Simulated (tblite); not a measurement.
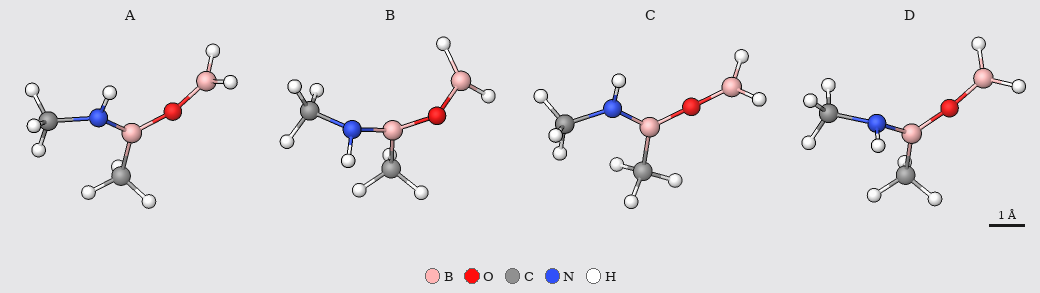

4 geometries from one relaxation of C2H9B2NO, in shuffled order. Style: ball-and-stick. Shown at a tilt.

Theory: GFN2-xTB geometry optimisation, gas phase (tblite 0.8.0). 

### Put them in the order of the run, from the start to the converged end.

B, D, A, C. They are steps 0, 50, 68, 175, at +258.1 kJ/mol, +67.3 kJ/mol, +15.2 kJ/mol relative to the last. Over 175 geometry steps the energy falls by 258.1 kJ/mol. The atom that moves furthest after the best rigid fit is an H atom (2.35 Å). By element the largest moves are H 2.35 Å, O 0.80 Å, N 0.80 Å, C 0.42 Å, B 0.39 Å. Among the contacts that change: B–O 1.468 → 1.295 Å, B–N 1.542 → 1.407 Å, B–O 1.459 → 1.331 Å, C–H 1.117 → 1.088 Å. Among the angles between lasting bonds that change: B–O–B 112.2° → 178.8°, B–N–C 112.4° → 128.8°, B–N–H 112.6° → 118.4°. The run took 1.4 s on 1 thread of Arm Neoverse N1, on a shared host.
